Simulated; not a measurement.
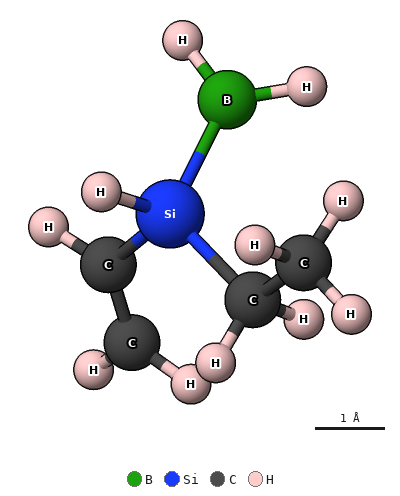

**Figure 1.** The structure as given in the input (ball-and-stick view, seen at a tilt). Bond lengths as drawn: B–H 1.18 Å, B–Si 1.96 Å, C–C 1.34 to 1.56 Å, C–H 1.10 to 1.11 Å, C–Si 1.88 to 1.89 Å and H–Si 1.46 Å.

# Molecular dynamics, with input and output: C4H11BSi (part 1 of 2)

- system: C4H11BSi
- method: UKS PBE-D4/STO-3G

It belongs to a series of runs on one base structure; here: dynamics from the start.

Input
```yaml
crystal:
  periodic: [false, false, false]
  atoms:
    - { symbol: B, position_ang: [-1.084395, -1.98366, -0.122218] }
    - { symbol: Si, position_ang: [0.230672, -0.627578, 0.415024] }
    - { symbol: C, position_ang: [1.784101, -0.893048, -0.605695] }
    - { symbol: C, position_ang: [2.245215, -0.046406, -1.543099] }
    - { symbol: C, position_ang: [-0.375498, 1.156472, 0.235815] }
    - { symbol: C, position_ang: [-1.633344, 1.45398, 1.102253] }
    - { symbol: H, position_ang: [-0.826238, -3.13444, -0.04453] }
    - { symbol: H, position_ang: [-2.153062, -1.704072, -0.543162] }
    - { symbol: H, position_ang: [0.588326, -0.862281, 1.814808] }
    - { symbol: H, position_ang: [2.352129, -1.825162, -0.426092] }
    - { symbol: H, position_ang: [1.735422, 0.901395, -1.788889] }
    - { symbol: H, position_ang: [3.163901, -0.248112, -2.121671] }
    - { symbol: H, position_ang: [-0.614048, 1.365219, -0.824486] }
    - { symbol: H, position_ang: [0.433998, 1.855155, 0.521565] }
    - { symbol: H, position_ang: [-1.423935, 1.295213, 2.177427] }
    - { symbol: H, position_ang: [-2.476327, 0.794874, 0.819165] }
    - { symbol: H, position_ang: [-1.966018, 2.50195, 0.973887] }
magnetization:
  spin_polarized: true
basis:
  gaussian: { orbitals: STO-3G }
hamiltonian:
  xc: pbe
  dispersion: d4
md:
  timestep: 0.5
  n_steps: 31
  ensemble: nve
  temperature: 400.0
  initial_velocities: maxwell_boltzmann
  seed: 208479
```

Machine: 1 thread of Arm Neoverse V2, 24 GiB of memory available, shared host.

Launch command:
```bash
dft run input.yaml --threads 1 --pin off --max-ram 2048MiB --backend cpu --events-out ev --progress --plain --runs-dir out
```

Output
```
Engine: dft, aarch64-unknown-linux-gnu
Functional definition: PBE
  parameter kappa = 0.804
  parameter beta = 0.06672455060314922
  exchange = pbe_x(kappa = kappa, mu = beta*pi^2/3)
  correlation = pbe_c(beta = beta)
651 factors; integrals over basis functions are off by at most 1.4e-5 eV
mean field evaluation 1: about -12716.7415 eV, gradient 1.2e1 eV
mean field evaluation 2: about -12716.7575 eV, gradient 1.1e1 eV
mean field evaluation 4: about -12717.6294 eV, gradient 4.4e-1 eV
mean field evaluation 8: about -12717.4388 eV, gradient 3.2e-2 eV
mean field -12717.43882111 eV, -467.3572564861 hartree, gradient 3.2e-5 eV, S^2 0.000000; 0 other end points of the search recorded, 0 dependent functions left out
the calculation of the forces begins
reference -12717.43885105 eV, -467.3572575865 hartree; 27, 27 occupied and 18, 18 virtual orbitals, 651 factors
md step     0: t =     0.00 fs  T =   400.0 K  F+E_penalty+E_count = -12717.81779847 eV  E_kin = 0.775560 eV  conserved = -12717.04223848 eV  (25 SCF iters)
these checks for a lower state are left out or cut short: starts, cluster_reference, orbital_swaps, neighbouring_geometries, increment
651 factors; integrals over basis functions are off by at most 1.4e-5 eV
mean field evaluation 16: about -12717.6160 eV, gradient 2.3e-3 eV
mean field -12717.42341667 eV, -467.3566903836 hartree, gradient 1.4e-5 eV, S^2 0.000000; 0 other end points of the search recorded, 0 dependent functions left out
[... from here on the field's lines of each further geometry are left out, up to the last ...]
md step     1: t =     0.50 fs  T =   392.1 K  F+E_penalty+E_count = -12717.80213758 eV  E_kin = 0.760206 eV  conserved = -12717.04193180 eV  (27 SCF iters, 3 dispersion substeps)
md step     2: t =     1.00 fs  T =   370.1 K  F+E_penalty+E_count = -12717.75894418 eV  E_kin = 0.717606 eV  conserved = -12717.04133853 eV  (28 SCF iters, 3 dispersion substeps)
md step     3: t =     1.50 fs  T =   338.6 K  F+E_penalty+E_count = -12717.69724461 eV  E_kin = 0.656582 eV  conserved = -12717.04066224 eV  (24 SCF iters, 3 dispersion substeps)
md step     4: t =     2.00 fs  T =   303.0 K  F+E_penalty+E_count = -12717.62756331 eV  E_kin = 0.587487 eV  conserved = -12717.04007678 eV  (24 SCF iters, 3 dispersion substeps)
md step     5: t =     2.50 fs  T =   267.9 K  F+E_penalty+E_count = -12717.55914863 eV  E_kin = 0.519459 eV  conserved = -12717.03968977 eV  (24 SCF iters, 3 dispersion substeps)
md step     6: t =     3.00 fs  T =   236.6 K  F+E_penalty+E_count = -12717.49819910 eV  E_kin = 0.458662 eV  conserved = -12717.03953725 eV  (24 SCF iters, 3 dispersion substeps)
md step     7: t =     3.50 fs  T =   210.2 K  F+E_penalty+E_count = -12717.44723062 eV  E_kin = 0.407636 eV  conserved = -12717.03959422 eV  (23 SCF iters, 3 dispersion substeps)
md step     8: t =     4.00 fs  T =   188.6 K  F+E_penalty+E_count = -12717.40544733 eV  E_kin = 0.365657 eV  conserved = -12717.03979068 eV  (23 SCF iters, 3 dispersion substeps)
md step     9: t =     4.50 fs  T =   170.1 K  F+E_penalty+E_count = -12717.36987737 eV  E_kin = 0.329853 eV  conserved = -12717.04002404 eV  (24 SCF iters, 3 dispersion substeps)
md step    10: t =     5.00 fs  T =   153.1 K  F+E_penalty+E_count = -12717.33704736 eV  E_kin = 0.296876 eV  conserved = -12717.04017139 eV  (23 SCF iters, 3 dispersion substeps)
md step    11: t =     5.50 fs  T =   136.6 K  F+E_penalty+E_count = -12717.30494093 eV  E_kin = 0.264823 eV  conserved = -12717.04011779 eV  (22 SCF iters, 3 dispersion substeps)
md step    12: t =     6.00 fs  T =   121.2 K  F+E_penalty+E_count = -12717.27475721 eV  E_kin = 0.234948 eV  conserved = -12717.03980901 eV  (24 SCF iters, 3 dispersion substeps)
md step    13: t =     6.50 fs  T =   109.5 K  F+E_penalty+E_count = -12717.25162233 eV  E_kin = 0.212303 eV  conserved = -12717.03931960 eV  (23 SCF iters, 3 dispersion substeps)
md step    14: t =     7.00 fs  T =   105.4 K  F+E_penalty+E_count = -12717.24328490 eV  E_kin = 0.204410 eV  conserved = -12717.03887494 eV  (23 SCF iters, 3 dispersion substeps)
md step    15: t =     7.50 fs  T =   112.4 K  F+E_penalty+E_count = -12717.25659414 eV  E_kin = 0.217836 eV  conserved = -12717.03875784 eV  (23 SCF iters, 3 dispersion substeps)
md step    16: t =     8.00 fs  T =   131.1 K  F+E_penalty+E_count = -12717.29324692 eV  E_kin = 0.254126 eV  conserved = -12717.03912112 eV  (23 SCF iters, 3 dispersion substeps)
md step    17: t =     8.50 fs  T =   158.7 K  F+E_penalty+E_count = -12717.34755604 eV  E_kin = 0.307699 eV  conserved = -12717.03985672 eV  (23 SCF iters, 3 dispersion substeps)
md step    18: t =     9.00 fs  T =   189.5 K  F+E_penalty+E_count = -12717.40809973 eV  E_kin = 0.367443 eV  conserved = -12717.04065631 eV  (23 SCF iters, 3 dispersion substeps)
md step    19: t =     9.50 fs  T =   217.2 K  F+E_penalty+E_count = -12717.46236572 eV  E_kin = 0.421156 eV  conserved = -12717.04120986 eV  (23 SCF iters, 3 dispersion substeps)
md step    20: t =    10.00 fs  T =   237.3 K  F+E_penalty+E_count = -12717.50149354 eV  E_kin = 0.460124 eV  conserved = -12717.04136995 eV  (26 SCF iters, 3 dispersion substeps)
md step    21: t =    10.50 fs  T =   248.3 K  F+E_penalty+E_count = -12717.52265005 eV  E_kin = 0.481471 eV  conserved = -12717.04117911 eV  (24 SCF iters, 3 dispersion substeps)
md step    22: t =    11.00 fs  T =   251.5 K  F+E_penalty+E_count = -12717.52851199 eV  E_kin = 0.487715 eV  conserved = -12717.04079691 eV  (24 SCF iters, 3 dispersion substeps)
md step    23: t =    11.50 fs  T =   249.9 K  F+E_penalty+E_count = -12717.52487798 eV  E_kin = 0.484474 eV  conserved = -12717.04040380 eV  (24 SCF iters, 3 dispersion substeps)
md step    24: t =    12.00 fs  T =   246.4 K  F+E_penalty+E_count = -12717.51786507 eV  E_kin = 0.477732 eV  conserved = -12717.04013357 eV  (23 SCF iters, 3 dispersion substeps)
md step    25: t =    12.50 fs  T =   243.3 K  F+E_penalty+E_count = -12717.51177381 eV  E_kin = 0.471729 eV  conserved = -12717.04004467 eV  (23 SCF iters, 3 dispersion substeps)
md step    26: t =    13.00 fs  T =   241.4 K  F+E_penalty+E_count = -12717.50809725 eV  E_kin = 0.467969 eV  conserved = -12717.04012818 eV  (24 SCF iters, 3 dispersion substeps)
md step    27: t =    13.50 fs  T =   240.0 K  F+E_penalty+E_count = -12717.50561654 eV  E_kin = 0.465288 eV  conserved = -12717.04032828 eV  (24 SCF iters, 3 dispersion substeps)
md step    28: t =    14.00 fs  T =   237.6 K  F+E_penalty+E_count = -12717.50127190 eV  E_kin = 0.460708 eV  conserved = -12717.04056402 eV  (23 SCF iters, 3 dispersion substeps)
md step    29: t =    14.50 fs  T =   232.5 K  F+E_penalty+E_count = -12717.49147822 eV  E_kin = 0.450738 eV  conserved = -12717.04074044 eV  (24 SCF iters, 3 dispersion substeps)
md step    30: t =    15.00 fs  T =   223.3 K  F+E_penalty+E_count = -12717.47366439 eV  E_kin = 0.432904 eV  conserved = -12717.04076021 eV  (23 SCF iters, 3 dispersion substeps)
the calculation of the forces begins
reference -12717.07059268 eV, -467.3437243408 hartree; 27, 27 occupied and 18, 18 virtual orbitals, 651 factors
651 factors; integrals over basis functions are off by at most 2.1e-5 eV
mean field evaluation 224: about -12717.2666 eV, gradient 1.9e-1 eV
mean field -12717.07056249 eV, -467.3437232314 hartree, gradient 1.1e-5 eV, S^2 0.000000; 1 other end points of the search recorded, 0 dependent functions left out
the calculation of the forces begins
reference -12717.07059268 eV, -467.3437243408 hartree; 27, 27 occupied and 18, 18 virtual orbitals, 651 factors
md step    31: t =    15.50 fs  T =   210.0 K  F+E_penalty+E_count = -12717.44780809 eV  E_kin = 0.407258 eV  conserved = -12717.04054967 eV  (27 SCF iters, 3 dispersion substeps)
```

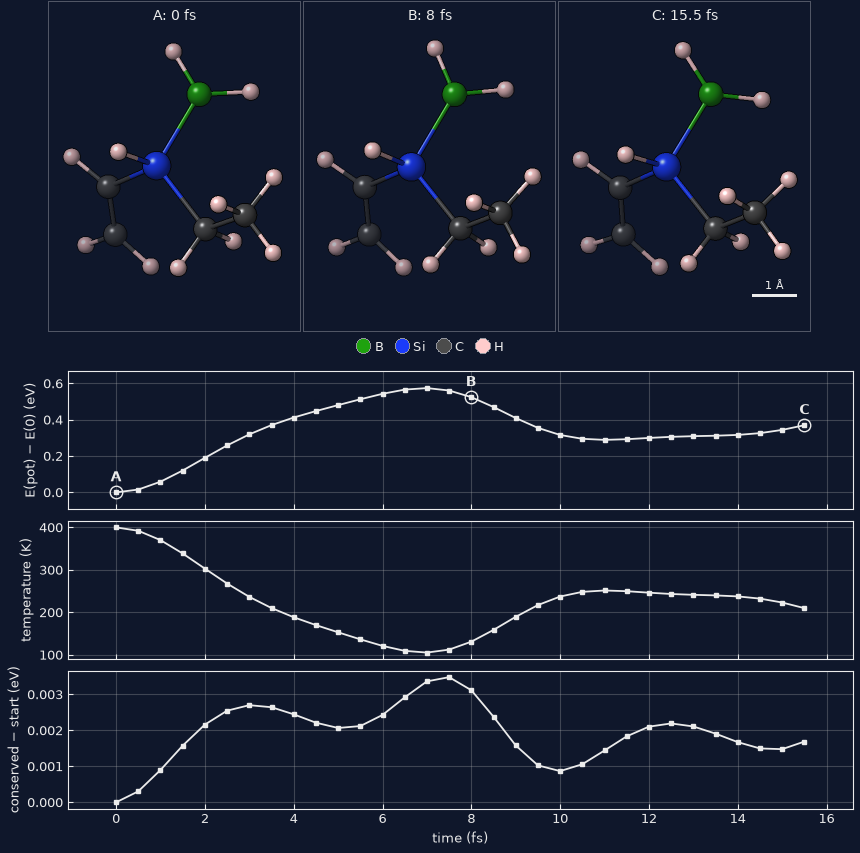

**Figure 2.** Frames of the molecular dynamics (ball-and-stick, seen at a tilt) above the curves, on which the letters mark them. The trajectory kept here has 32 frames over 15.5 fs. The temperature starts at 400 K, ranges from 105 to 400 K and averages 222 K over the second half. The potential energy ends 0.370 eV above its first value. The conserved quantity stays within 0.0035 eV. After an unweighted best fit of the last frame on the first, the root-mean-square displacement is 0.14 Å, and H11 has moved furthest (0.25 Å).

```
Total energy: -12717.44783828 eV, -467.3575878609 hartree
Atom 0 at    -1.124734    -1.970873    -0.116902 Å, force     0.986307     0.702086     0.376799 eV/Å
Atom 1 at     0.233031    -0.596114     0.441747 Å, force     0.062153    -1.337478    -0.260209 eV/Å
Atom 2 at     1.763223    -0.868583    -0.644604 Å, force     0.367826    -0.176774     0.413446 eV/Å
Atom 3 at     2.305907    -0.089087    -1.599719 Å, force    -0.551714     0.598013     0.065052 eV/Å
Atom 4 at    -0.383418     1.146875     0.245724 Å, force    -0.345054     0.405297     0.576055 eV/Å
Atom 5 at    -1.652039     1.400591     1.112161 Å, force    -1.509316     0.199525    -1.803529 eV/Å
Atom 6 at    -0.871243    -3.120056     0.112739 Å, force    -0.558572     0.399999    -0.307052 eV/Å
Atom 7 at    -2.079473    -1.554497    -0.693410 Å, force     0.035780    -0.649832     0.096934 eV/Å
Atom 8 at     0.661343    -0.818602     1.843673 Å, force    -0.096687     0.074825    -0.466968 eV/Å
Atom 9 at     2.373792    -1.752676    -0.361137 Å, force    -0.132246     0.045790     0.011142 eV/Å
Atom 10 at     1.827850     0.838546    -1.988451 Å, force     0.058690    -0.279982     0.241276 eV/Å
Atom 11 at     3.298584    -0.286654    -2.029106 Å, force     0.086430    -0.250682    -0.187709 eV/Å
Atom 12 at    -0.539551     1.346172    -0.846590 Å, force     0.119962     0.475610     0.789425 eV/Å
Atom 13 at     0.322755     1.825698     0.749565 Å, force     0.740007     0.277465    -0.952285 eV/Å
Atom 14 at    -1.455277     1.094413     2.148174 Å, force    -0.254273     0.090518     0.328184 eV/Å
Atom 15 at    -2.529598     0.849173     0.679109 Å, force     0.446165    -0.139602     0.628942 eV/Å
Atom 16 at    -1.985446     2.472015     1.044042 Å, force     0.544544    -0.434780     0.450498 eV/Å
Dipole moment:    -0.020742     0.018189     0.049874 e Å
```

Trajectory as extended XYZ (Å, eV, eV/Å), 13 of the 32 frames kept, from step=0 to step=31
```
17
Properties=species:S:1:pos:R:3:forces:R:3 step=0 time_fs=0.0 energy=-12717.81780 temperature=400.0
B    -1.0844   -1.9837   -0.1222   -0.0234  -0.0031   0.0166
Si    0.2307   -0.6276    0.4150    0.0020  -0.0074  -0.0105
C     1.7841   -0.8930   -0.6057    0.0058   0.0128  -0.0047
C     2.2452   -0.0464   -1.5431   -0.0081  -0.0095  -0.0006
C    -0.3755    1.1565    0.2358   -0.0027   0.0006  -0.0008
C    -1.6333    1.4540    1.1023    0.0016   0.0000  -0.0003
H    -0.8262   -3.1344   -0.0445    0.0014   0.0117  -0.0087
H    -2.1531   -1.7041   -0.5432    0.0198  -0.0056   0.0017
H     0.5883   -0.8623    1.8148   -0.0026  -0.0011   0.0001
H     2.3521   -1.8252   -0.4261   -0.0013   0.0017   0.0003
H     1.7354    0.9014   -1.7889    0.0057  -0.0043   0.0050
H     3.1639   -0.2481   -2.1217    0.0007   0.0037   0.0017
H    -0.6140    1.3652   -0.8245   -0.0002   0.0003   0.0003
H     0.4340    1.8552    0.5216    0.0008  -0.0003  -0.0005
H    -1.4239    1.2952    2.1774   -0.0001   0.0001  -0.0007
H    -2.4763    0.7949    0.8192    0.0007  -0.0002   0.0008
H    -1.9660    2.5020    0.9739   -0.0003   0.0006   0.0001
17
Properties=species:S:1:pos:R:3:forces:R:3 step=3 time_fs=1.5 energy=-12717.69724 temperature=338.6
B    -1.0853   -1.9787   -0.1184   -0.2485  -0.4889  -0.1749
Si    0.2317   -0.6204    0.4202   -0.0163  -0.4181  -0.0175
C     1.7790   -0.8908   -0.6134    0.2187  -0.1275   0.2086
C     2.2521   -0.0513   -1.5534    0.3962  -0.2403   0.0809
C    -0.3786    1.1515    0.2384    0.6530   0.3974   0.2125
C    -1.6403    1.4419    1.0912    0.8983   0.1707   2.1635
H    -0.8827   -3.1503   -0.0595    0.2638   0.2758   0.1327
H    -2.1547   -1.7441   -0.5679    0.0603   0.3060   0.0545
H     0.5913   -0.8821    1.8285   -0.0551   0.1466  -0.2936
H     2.3575   -1.8107   -0.3807   -0.0991   0.1128  -0.2029
H     1.7490    0.9004   -1.7741   -0.0819   0.1448  -0.2044
H     3.1972   -0.2431   -2.1169   -0.4348   0.0719   0.2270
H    -0.5976    1.4191   -0.8014   -0.1854  -0.2662  -0.5298
H     0.4674    1.8421    0.5026   -0.6026  -0.2769   0.2584
H    -1.4196    1.2887    2.2099   -0.2286   0.0775  -1.4120
H    -2.4990    0.7982    0.8521   -0.1621  -0.0871  -0.3299
H    -1.9144    2.5027    0.9968   -0.3760   0.2016  -0.1731
```

Run time: the PBE-D4/STO-3G dynamics run behind this (17 atoms in its input) took 2.4 min (wall time) on one thread of Arm Neoverse V2. The machine was shared, and the program was a development build.
